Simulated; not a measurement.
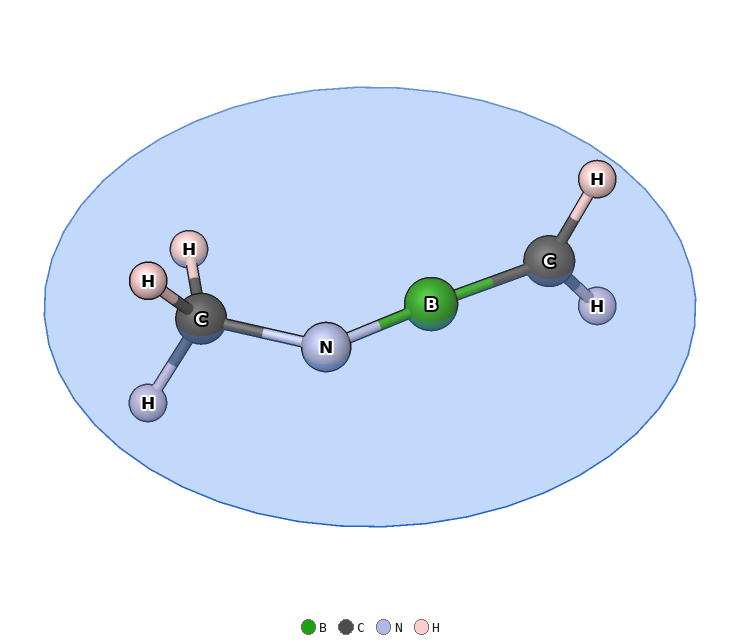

All proper rotation axes (lines) and mirror planes (discs) of the structure are drawn in. Distant atoms are faded towards the background colour. State: charge −1, singlet. Computed geometry: PBE-D4/def2-SVPD optimisation. No frequency run is at hand to confirm it as a minimum.

Name the symmetry elements and the point group.

Answer. It has 1 mirror plane. Point group Cs. The group has 2 operations. The geometry is achiral, and symmetry allows a dipole moment.

Run time: the run behind this (9 atoms in its input) needed 39 s of wall time on 2 threads of Arm Neoverse V1. The host was shared, so the time is rough. The program was a development build.
